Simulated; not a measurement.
# K_Ga in GaN by r²SCAN and HSE06

K on a Ga site (K_Ga) in GaN (F4̄3m), in a supercell of 54 atoms, run with r²SCAN and with HSE06, both on r²SCAN geometries. Chemical potentials are those of the pure elements in each functional. For Ga that is the Ga-rich limit. Other conditions shift all charge states alike, by an amount that depends on the compounds of K too. Each panel has its own valence edge at zero. The table lists the levels that lie inside the gap in both.

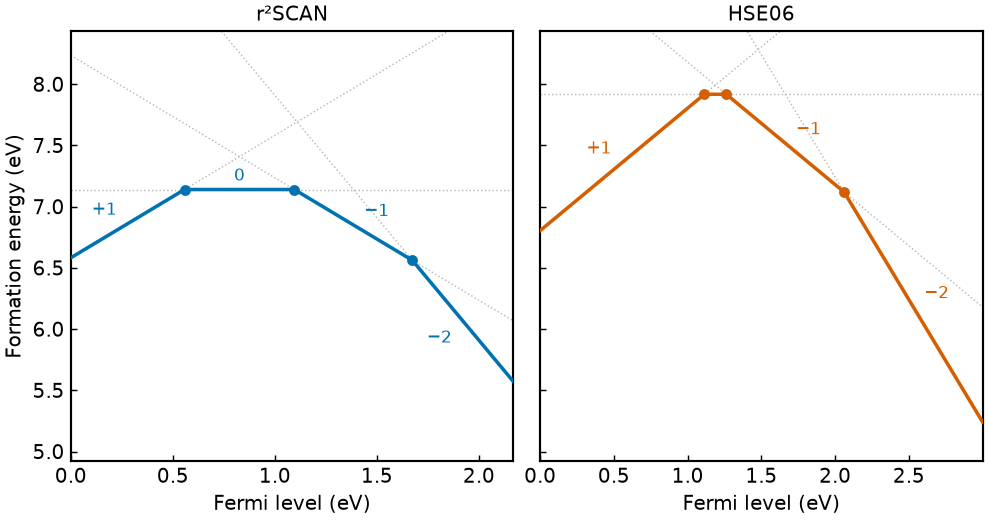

| level above the valence edge (eV) | r²SCAN | HSE06 |
| --- | --- | --- |
| ε(+1/0) | 0.56 | 1.11 |
| ε(0/−1) | 1.10 | 1.26 |
| ε(−1/−2) | 1.67 | 2.06 |
| gap | 2.17 | 3.00 |

The gap opens from 2.17 eV in r²SCAN to 3.00 eV in HSE06. Through the gap the lowest state goes +1 → 0 → −1 → −2 in both. Of the levels inside both gaps, counted from each one's valence edge, ε(+1/0) moves the most, up by 0.56 eV. Under these conditions the neutral defect costs 7.14 eV in r²SCAN and 7.92 eV in HSE06. Charge states from +1 to −2 were run. Dotted lines continue the other charge states.

Unless a measurement is named, the values are calculated.

Wall times in the study that this comes from, which may hold more runs than are used here, on shared hosts:

| run | level | formula | atoms | charge | k-mesh | cutoff | hardware | runs | wall time |
| --- | --- | --- | --- | --- | --- | --- | --- | --- | --- |
| cell relaxation | r2SCAN | GaN | 2 | 0 | 11×11×11 | 500 eV | 1 × NVIDIA GB200 (shared by up to 2 runs) with 32 threads of Arm Neoverse V2 | 1 | 3.6 s |
| SCF | r2SCAN | GaN | 2 to 54 | 0 | 1×1×1 to 11×11×11 | 500 eV | 1 × NVIDIA GB200 (shared by up to 2 runs) with 32 threads of Arm Neoverse V2 | 3 | 2.9 to 3.4 s each |
| relaxation of atoms | r2SCAN | KGa26N27; GaN | 2 to 54 | -2 to 0 | 2×2×2 to 6×6×6 | 500 eV | 1 × NVIDIA GB200 (shared by up to 2 runs) with 32 threads of Arm Neoverse V2 | 3 | 3.3 to 21 s each |
| relaxation of atoms | r2SCAN, spin-polarised | KGa26N27 | 54 | -1 to +1 | 2×2×2 | 500 eV | 1 × NVIDIA GB200 (shared by up to 2 runs) with 32 threads of Arm Neoverse V2 | 4 | 16 to 27 s each |
| SCF, from a saved state | r2SCAN | KGa26N27 | 54 | -2 to 0 | 2×2×2 | 500 eV | 1 × NVIDIA GB200 (shared by up to 2 runs) with 32 threads of Arm Neoverse V2 | 2 | 2.4 to 2.7 s each |
| SCF and fields at the nuclei, from a saved state | r2SCAN, spin-polarised | KGa26N27 | 54 | -1 to +1 | 2×2×2 | 500 eV | 1 × NVIDIA GB200 (shared by up to 2 runs) with 32 threads of Arm Neoverse V2 | 4 | 5.2 to 5.8 s each |
| SCF and bands | r2SCAN | GaN | 2 | 0 | 6×6×6 | 500 eV | 1 × NVIDIA GB200 (shared by up to 2 runs) with 32 threads of Arm Neoverse V2 | 1 | 2.2 s |
| place-levels (post-processing) | r2SCAN | KGa26N27 | 54 | 0 | – | – | 32 threads of Arm Neoverse V2 | 1 | 0.3 s |
| SCF | HSE06 | KGa26N27; GaN | 2 to 54 | -2 to 0 | 2×2×2 to 8×8×8 | 420 eV | 1 × NVIDIA GB200 (shared by up to 2 runs) with 32 threads of Arm Neoverse V2 | 4 | 5.2 to 49 s each |
| SCF and fields at the nuclei | HSE06, spin-polarised | KGa26N27 | 54 | -1 to +1 | 2×2×2 | 420 eV | 1 × NVIDIA GB200 (shared by up to 2 runs) with 32 threads of Arm Neoverse V2 | 4 | 39 to 61 s each |
| place-levels (post-processing) | HSE06 | KGa26N27 | 54 | 0 | – | – | 32 threads of Arm Neoverse V2 | 1 | 0.38 s |

Each time is that of one step. Some steps read the files of earlier runs, which need not all be listed here.
